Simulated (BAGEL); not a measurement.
# B3LYP/def2-SVPD (density fitting with qzvpp-jkfit) run of H2SO2 (SMILES O=[SH2]=O)

What is the energy change on altering one bond length of H2SO2 at B3LYP/def2-SVPD (density fitting with qzvpp-jkfit)? 

Program for the calculation: BAGEL 1.2.2.

## 1. Starting point

H2SO2: 5 atoms, total charge 0, spin state singlet. As SMILES, `O=[SH2]=O`. The coordinates come from a GFN2-xTB relaxation.

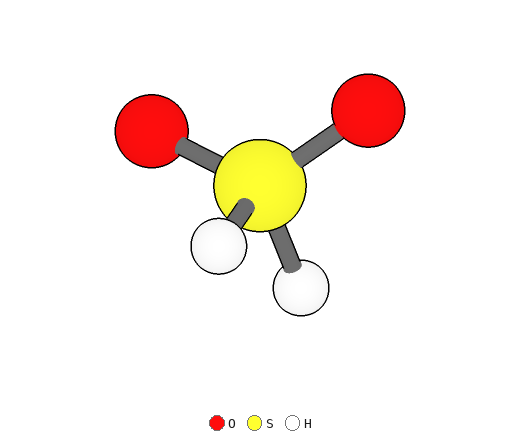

The structure, seen from a chosen angle (oxygen red, sulfur yellow, hydrogen white).

## 2. A single-point energy at B3LYP/def2-SVPD (density fitting with qzvpp-jkfit)

Contents of input.json:

```json
{ "bagel" : [

{
  "title" : "molecule",
  "basis" : "def2-svpd.json",
  "df_basis" : "qzvpp-jkfit",
  "angstrom" : true,
  "geometry" : [
    { "atom" : "O", "xyz" : [   -0.986390,    0.275820,    1.043450 ] },
    { "atom" : "S", "xyz" : [    0.013430,   -0.014140,    0.070290 ] },
    { "atom" : "O", "xyz" : [    1.269430,   -0.576280,    0.440760 ] },
    { "atom" : "H", "xyz" : [   -0.558620,   -0.842170,   -0.901330 ] },
    { "atom" : "H", "xyz" : [    0.262150,    1.156770,   -0.653170 ] }
  ]
},
{ "title" : "ks", "xc_func" : "b3lyp" },
{ "title" : "print", "file" : "orbitals.molden", "orbitals" : true }

]}
```

The basis set def2-SVPD is read from a file made from the Basis Set Exchange's data (not shown).

On the command line:

```console
$ BAGEL_NUM_THREADS=1 BAGEL input.json > input.out
```

Standard output:

```text
* using 1 threads per process

  ===============================================================
  ===============================================================

  *** Geometry ***

  { "atom" : "O", "xyz" : [     -1.864007,      0.521224,      1.971835 ] },
  { "atom" : "S", "xyz" : [      0.025379,     -0.026721,      0.132829 ] },
  { "atom" : "O", "xyz" : [      2.398875,     -1.089011,      0.832916 ] },
  { "atom" : "H", "xyz" : [     -1.055639,     -1.591471,     -1.703267 ] },
  { "atom" : "H", "xyz" : [      0.495392,      2.185978,     -1.234312 ] },

  Number of auxiliary basis functions:      318

  Since a DF basis is specified, we compute 2- and 3-index integrals:
    o Being stored without compression. Storage requirement is 0.020 GB

  Number of basis functions:       89
  Number of electrons      :       34

    * METHOD: MOLECULE                             0.10

  *** Kohn-Sham DFT ***

    * Removing 7898 points whose weight is below 1.00e-10
    * Grid points: 66632

  === Nuclear Repulsion ===
   128.4534357219

       - DIIS with orbital gradients will be used.

  === KS iteration (b3lyp / def2-svpd.json) ===
      0       -529.37802804          0.12597386           0.24
      1       -517.58920938          0.16004395           0.24
      2       -536.40207333          0.12279874           0.24
      3       -546.11877243          0.09466509           0.24
      4       -548.96685861          0.03578052           0.23
      5       -549.48537418          0.01144981           0.23
      6       -549.50710130          0.00802339           0.23
      7       -549.52955273          0.00249179           0.23
      8       -549.53160046          0.00046041           0.23
      9       -549.53166664          0.00012281           0.23
     10       -549.53167097          0.00005703           0.23
     11       -549.53167219          0.00000468           0.23
     12       -549.53167220          0.00000128           0.22
     13       -549.53167220          0.00000011           0.21
     14       -549.53167220          0.00000006           0.21
     15       -549.53167220          0.00000008           0.21
     16       -549.53167220          0.00000000           0.22
    * SCF iteration converged.

    * Permanent dipole moment:
           (    0.246275,    -0.261750,     1.291778) a.u.

    * METHOD: KS                                   4.18

    * METHOD: PRINT                                0.02

  ===============================================================
```

It took 4.5 s on 1 thread of Arm Neoverse V1, shared host; peak memory 0.29 GiB.

## 3. The distorted shape, same level

Contents of calc.json:

```json
{ "bagel" : [

{
  "title" : "molecule",
  "basis" : "def2-svpd.json",
  "df_basis" : "qzvpp-jkfit",
  "angstrom" : true,
  "geometry" : [
    { "atom" : "O", "xyz" : [      -1.486321,       0.420806,       1.530051 ] },
    { "atom" : "S", "xyz" : [       0.013430,      -0.014140,       0.070290 ] },
    { "atom" : "O", "xyz" : [       1.269430,      -0.576280,       0.440760 ] },
    { "atom" : "H", "xyz" : [      -0.558620,      -0.842170,      -0.901330 ] },
    { "atom" : "H", "xyz" : [       0.262150,       1.156770,      -0.653170 ] }
  ]
},

{ "title" : "ks", "xc_func" : "b3lyp" },

{ "title" : "print", "file" : "orbitals.molden", "orbitals" : true }

]}
```

The basis set def2-SVPD is read from a file made from the Basis Set Exchange's data (not shown).

On the command line:

```console
$ BAGEL_NUM_THREADS=1 BAGEL calc.json > calc.out
```

Standard output:

```text
* using 1 threads per process

  ===============================================================
  ===============================================================

  *** Geometry ***

  { "atom" : "O", "xyz" : [     -2.808740,      0.795208,      2.891377 ] },
  { "atom" : "S", "xyz" : [      0.025379,     -0.026721,      0.132829 ] },
  { "atom" : "O", "xyz" : [      2.398875,     -1.089011,      0.832916 ] },
  { "atom" : "H", "xyz" : [     -1.055639,     -1.591471,     -1.703267 ] },
  { "atom" : "H", "xyz" : [      0.495392,      2.185978,     -1.234312 ] },

  Number of auxiliary basis functions:      318

  Since a DF basis is specified, we compute 2- and 3-index integrals:
    o Being stored without compression. Storage requirement is 0.020 GB

  Number of basis functions:       89
  Number of electrons      :       34

    * METHOD: MOLECULE                             0.10

  *** Kohn-Sham DFT ***

    * Removing 7045 points whose weight is below 1.00e-10
    * Grid points: 67485

  === Nuclear Repulsion ===
   109.0352665521

       - DIIS with orbital gradients will be used.

  === KS iteration (b3lyp / def2-svpd.json) ===
      0       -519.58864444          0.12589116           0.21
      1       -487.12514806          0.15812325           0.21
      2       -509.26115566          0.18513290           0.20
      3       -531.07322391          0.09344181           0.20
      4       -543.73156126          0.09585585           0.20
      5       -547.02688525          0.06965547           0.20
      6       -548.37631744          0.04356567           0.21
      7       -547.94347511          0.05255974           0.21
      8       -548.29745258          0.04436694           0.20
      9       -541.33353166          0.08246553           0.20
     10       -549.08691115          0.02473596           0.21
     11       -549.23086598          0.01970915           0.20
     12       -549.35832766          0.00994372           0.20
     13       -549.36691320          0.00882429           0.21
     14       -549.39440379          0.00395095           0.20
     15       -549.40097431          0.00076588           0.20
     16       -549.40120053          0.00021842           0.20
     17       -549.40122084          0.00004718           0.20
     18       -549.40122179          0.00001271           0.20
     19       -549.40122186          0.00000479           0.20
     20       -549.40122187          0.00000262           0.21
     21       -549.40122187          0.00000039           0.20
     22       -549.40122187          0.00000014           0.20
     23       -549.40122187          0.00000005           0.21
     24       -549.40122187          0.00000003           0.21
     25       -549.40122187          0.00000001           0.20
     26       -549.40122187          0.00000000           0.20
    * SCF iteration converged.

    * Permanent dipole moment:
           (   -0.410423,    -0.068261,     1.907228) a.u.

    * METHOD: KS                                   5.81

    * METHOD: PRINT                                0.02

  ===============================================================
```

It took 6.3 s on 1 thread of Arm Neoverse V1, shared host; peak memory 0.29 GiB.

## 4. Results

Level: B3LYP/def2-SVPD (density fitting with qzvpp-jkfit).

| quantity | value |
| --- | --- |
| first shape: total energy | -549.53167 Eh |
| first shape: dipole moment | 3.41 D |
| first shape: HOMO energy | -9.13 eV |
| first shape: LUMO energy | -1.20 eV |
| first shape: HOMO–LUMO gap | 7.93 eV |
| distorted shape: total energy | -549.40122 Eh |
| distorted shape: dipole moment | 4.96 D |
| distorted shape: HOMO energy | -7.55 eV |
| distorted shape: LUMO energy | -3.91 eV |
| distorted shape: HOMO–LUMO gap | 3.64 eV |
| energy change with the O1–S2 bond stretched from 1.425 to 2.138 Å | 3.550 eV |

What this shows: With the O1–S2 bond stretched from 1.425 to 2.138 Å the energy rises by 3.55 eV (82 kcal/mol). The first shape isn't relaxed at this level, so the change isn't measured from a minimum. A restricted reference can't describe the breaking bond well at this length.
